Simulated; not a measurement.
A series of calculations on CH8AlN

### Relaxation

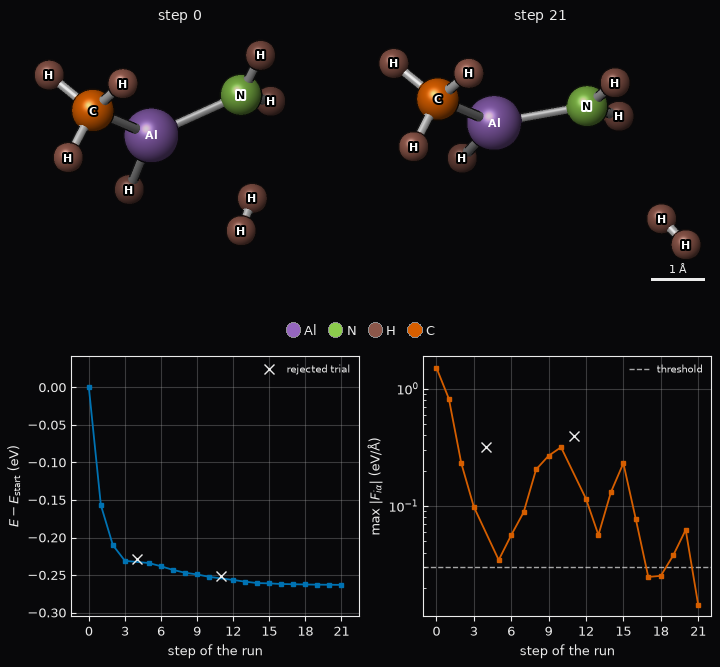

First and last geometry of a relaxation of CH8AlN, with the history of the run. The picture is a ball-and-stick view, seen at a tilt.

The run was meant to prepare an end point of a later path (reaction) calculation, from a guessed geometry; whether the relaxed structure still is that end point isn't judged here.

Method: RKS B3LYP/6-31G*.

The input:
```yaml
crystal:
  periodic: [false, false, false]
  atoms:
    - { symbol: Al, position_ang: [0.030399, -0.211069, 0.159254] }
    - { symbol: "N", position_ang: [0.068366, -0.132105, 2.025274] }
    - { symbol: H, position_ang: [-0.743601, -0.322253, 2.599772] }
    - { symbol: H, position_ang: [0.905973, -0.128132, 2.590347] }
    - { symbol: C, position_ang: [1.69848, -0.048763, -0.857411] }
    - { symbol: H, position_ang: [2.012307, -1.020032, -1.263048] }
    - { symbol: H, position_ang: [1.580637, 0.624139, -1.715771] }
    - { symbol: H, position_ang: [2.526653, 0.33075, -0.247914] }
    - { symbol: H, position_ang: [-1.410512, -0.397301, -0.480155] }
    - { symbol: H, position_ang: [-0.376038, 2.465459, 0.722828] }
    - { symbol: H, position_ang: [-0.272164, 1.962408, 1.217424] }
basis:
  gaussian: { orbitals: "6-31G*" }
hamiltonian:
  xc: b3lyp
relax:
  f_tol: 0.03
  max_steps: 50
output:
  orbitals: {}
```

Run as
```bash
dft run input.yaml --threads 1 --pin off --max-ram 2048MiB --backend cpu --events-out ev --progress --plain --runs-dir out
```

Did the run converge, and what did it change?

It converged. The atom that moves furthest after the best rigid fit is H10 (1.63 Å). Largest moves by element: H 1.63 Å, Al 0.42 Å, C 0.36 Å, N 0.34 Å. Near-neighbour distances that change, for instance: Al1–N2 1.868 → 1.787 Å, H10–H11 0.713 → 0.745 Å. Over 19 accepted moves (21 points after the start) the energy falls by 0.263 eV. The largest force component goes from 1.5 to 0.014 eV/Å. The line search rejected the trial steps at points 4, 11 of the run, counted from 0. The forces were under the threshold at step 17 (counted from 0), but the run went on from there. Cost: 64 s on 1 thread of Arm Neoverse V1 (shared host), peak memory 0.14 GiB.

```
step  E − E(0), eV  largest force component, eV/Å      note
   0        0.0000                         1.5131          
   1       -0.1570                         0.8218          
   2       -0.2102                         0.2313          
   3       -0.2310                         0.0988          
   4       -0.2292                         0.3165  rejected
   5       -0.2339                         0.0347          
   6       -0.2382                         0.0565          
   7       -0.2431                         0.0886          
   8       -0.2469                         0.2052          
   9       -0.2491                         0.2682          
  10       -0.2523                         0.3173          
  11       -0.2517                         0.3946  rejected
  12       -0.2565                         0.1154          
  13       -0.2587                         0.0567          
  14       -0.2606                         0.1314          
  15       -0.2610                         0.2320          
  16       -0.2618                         0.0772          
  17       -0.2621                         0.0249          
  18       -0.2625                         0.0254          
  19       -0.2627                         0.0380          
  20       -0.2629                         0.0627          
  21       -0.2630                         0.0145
```

Limits of the set-up: the start holds two separate molecules, 2.3 Å apart at their closest, whose relative position is a soft coordinate and is computed without a dispersion correction.

### Relaxation

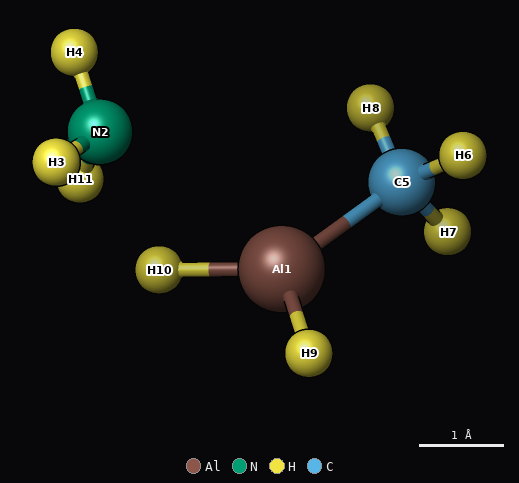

CH8AlN, before the relaxation. The picture is a ball-and-stick view, seen at a tilt.

The run was meant to prepare an end point of a later path (reaction) calculation, from a guessed geometry; whether the relaxed structure still is that end point isn't judged here.

Computed with RKS B3LYP/6-31G* in the program.

The input:
```yaml
crystal:
  periodic: [false, false, false]
  atoms:
    - { symbol: Al, position_ang: [0.031789, 0.474384, -0.4577] }
    - { symbol: "N", position_ang: [-0.113644, 0.141548, 2.628741] }
    - { symbol: H, position_ang: [-0.974656, -0.089245, 3.117744] }
    - { symbol: H, position_ang: [0.628246, 0.202714, 3.321692] }
    - { symbol: C, position_ang: [1.77022, 0.058167, -1.285759] }
    - { symbol: H, position_ang: [1.900737, -1.025422, -1.388479] }
    - { symbol: H, position_ang: [1.849426, 0.479654, -2.299542] }
    - { symbol: H, position_ang: [2.613643, 0.448032, -0.705238] }
    - { symbol: H, position_ang: [-1.26154, -0.388457, -0.816009] }
    - { symbol: H, position_ang: [-0.193611, 1.745458, 0.443368] }
    - { symbol: H, position_ang: [-0.23011, 1.076267, 2.19178] }
basis:
  gaussian: { orbitals: "6-31G*" }
hamiltonian:
  xc: b3lyp
relax:
  f_tol: 0.03
  max_steps: 50
```

Run as
```bash
dft run input.yaml --threads 1 --pin off --max-ram 2048MiB --backend cpu --events-out ev --progress --plain --runs-dir out
```

Predict the outcome.

Answer. The atom that moves furthest after the best rigid fit is H3 (1.56 Å). By element the largest moves are H 1.56 Å, N 0.70 Å, C 0.52 Å, Al 0.46 Å. Some distances before and after: Al1–N2 3.108 → 2.098 Å, Al1–H10 1.574 → 1.610 Å, N2–H11 1.038 → 1.020 Å, Al1–C5 1.970 → 1.987 Å. New bonds form, among them: Al1–N2 (3.11 → 2.10 Å). Bond angles that change, for instance: C5–Al1–H10 122.5° → 117.8°, Al1–C5–H6 110.7° → 113.2°, C5–Al1–H9 120.4° → 118.0°. After 19 accepted moves (22 points after the start) the energy has fallen by 23.2 kcal/mol. Largest force component: 0.78 eV/Å at the start, 0.014 eV/Å at the end. The line search rejected the trial steps at points 11, 20, 21 of the run, counted from 0. The forces were under the threshold at step 9 (counted from 0), but the run went on from there. Cost: 66 s on 1 thread of Arm Neoverse V1, on a shared host, peak memory 0.14 GiB.

Step by step:

```json
{"step": "0", "E − E(0), kcal/mol": "0.00", "largest force component, eV/Å": "0.7762", "note": ""}
{"step": "1", "E − E(0), kcal/mol": "-3.50", "largest force component, eV/Å": "1.2387", "note": ""}
{"step": "2", "E − E(0), kcal/mol": "-7.30", "largest force component, eV/Å": "1.9056", "note": ""}
{"step": "3", "E − E(0), kcal/mol": "-14.24", "largest force component, eV/Å": "0.5590", "note": ""}
{"step": "4", "E − E(0), kcal/mol": "-18.21", "largest force component, eV/Å": "1.0825", "note": ""}
{"step": "5", "E − E(0), kcal/mol": "-21.15", "largest force component, eV/Å": "0.7003", "note": ""}
{"step": "6", "E − E(0), kcal/mol": "-22.38", "largest force component, eV/Å": "0.1764", "note": ""}
{"step": "7", "E − E(0), kcal/mol": "-22.61", "largest force component, eV/Å": "0.2045", "note": ""}
{"step": "8", "E − E(0), kcal/mol": "-22.70", "largest force component, eV/Å": "0.0358", "note": ""}
{"step": "9", "E − E(0), kcal/mol": "-22.71", "largest force component, eV/Å": "0.0287", "note": ""}
{"step": "10", "E − E(0), kcal/mol": "-22.74", "largest force component, eV/Å": "0.0877", "note": ""}
{"step": "11", "E − E(0), kcal/mol": "-22.64", "largest force component, eV/Å": "0.4804", "note": "rejected"}
{"step": "12", "E − E(0), kcal/mol": "-22.78", "largest force component, eV/Å": "0.0480", "note": ""}
{"step": "13", "E − E(0), kcal/mol": "-22.80", "largest force component, eV/Å": "0.2854", "note": ""}
{"step": "14", "E − E(0), kcal/mol": "-22.87", "largest force component, eV/Å": "0.1575", "note": ""}
{"step": "15", "E − E(0), kcal/mol": "-23.01", "largest force component, eV/Å": "0.0126", "note": ""}
{"step": "16", "E − E(0), kcal/mol": "-23.05", "largest force component, eV/Å": "0.1579", "note": ""}
{"step": "17", "E − E(0), kcal/mol": "-23.07", "largest force component, eV/Å": "0.2219", "note": ""}
{"step": "18", "E − E(0), kcal/mol": "-23.15", "largest force component, eV/Å": "0.0080", "note": ""}
{"step": "19", "E − E(0), kcal/mol": "-23.17", "largest force component, eV/Å": "0.0585", "note": ""}
{"step": "20", "E − E(0), kcal/mol": "-23.16", "largest force component, eV/Å": "0.1798", "note": "rejected"}
{"step": "21", "E − E(0), kcal/mol": "-23.16", "largest force component, eV/Å": "0.0604", "note": "rejected"}
{"step": "22", "E − E(0), kcal/mol": "-23.18", "largest force component, eV/Å": "0.0141", "note": ""}
```

Final geometry:

```xyz
11

Al   -0.0738    0.7262   -0.0899
N     0.0266    0.2259    1.9447
H    -0.0199   -0.7830    2.0900
H     0.8880    0.5621    2.3765
C     1.6289   -0.0200   -0.7903
H     1.7120   -1.1081   -0.6592
H     1.7165    0.1637   -1.8702
H     2.5186    0.4342   -0.3317
H    -1.4400   -0.0479   -0.4448
H    -0.1816    2.3239    0.0762
H    -0.7546    0.6460    2.4493
```

The end point in the same view:

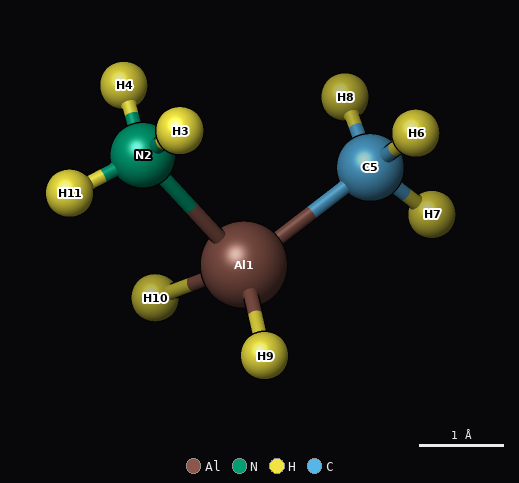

### Path

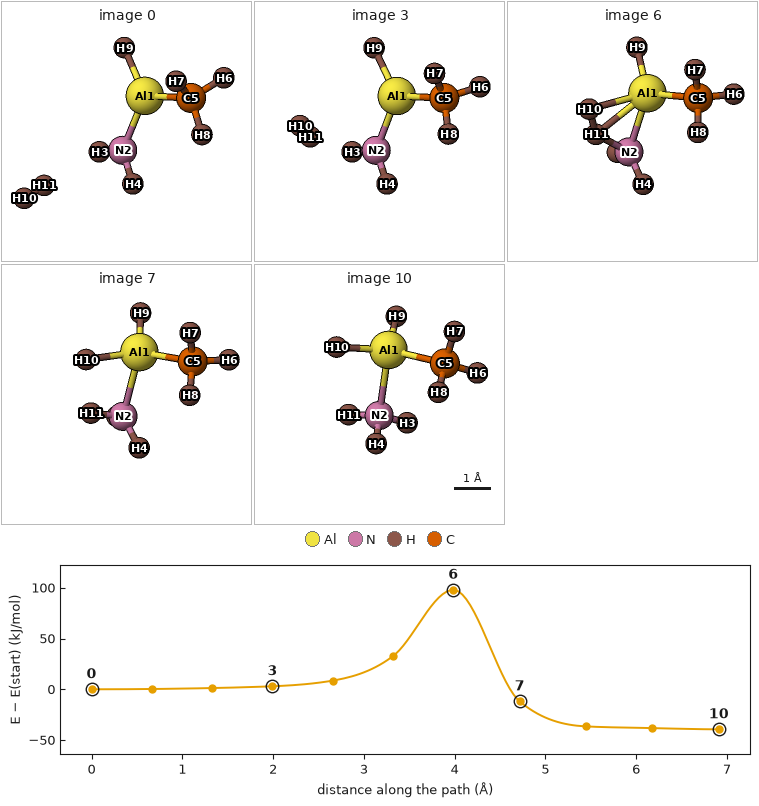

A nudged-elastic-band calculation for CH₈AlN, made up at the start of CH6AlN and H₂. Images are numbered from 0 (start) to 10 (end). Style: ball-and-stick. Shown from a free direction.

Level of theory: RKS B3LYP/6-31G* in the program. Run with 9 movable images; climbing image; force threshold 0.03 eV/Å; iteration limit 60; starting path through a guess of the saddle point.

Q: What happens along the path, and what is the barrier?

A: The energy climbs by 97.9 kJ/mol to image 6 and then falls by 137.4 kJ/mol, so the end point sits at −39.5 kJ/mol. Breaking: H10–H11 (0.74 → 1.00 at the top → 2.96 Å). Forming: Al1–H10 (4.55 → 1.84 at the top → 1.61 Å), N2–H11 (2.82 → 1.42 at the top → 1.02 Å). The band is converged. At the top, the vibrational analysis gives one imaginary mode (1338i cm⁻¹), as a transition state must have.

Limits of the set-up: the start holds two separate molecules, 2.8 Å apart at their closest, whose relative position is a soft coordinate and is computed without a dispersion correction.

Cost: 5.8 min on 1 thread of Arm Neoverse V1, with other jobs on the host, peak memory 0.13 GiB.
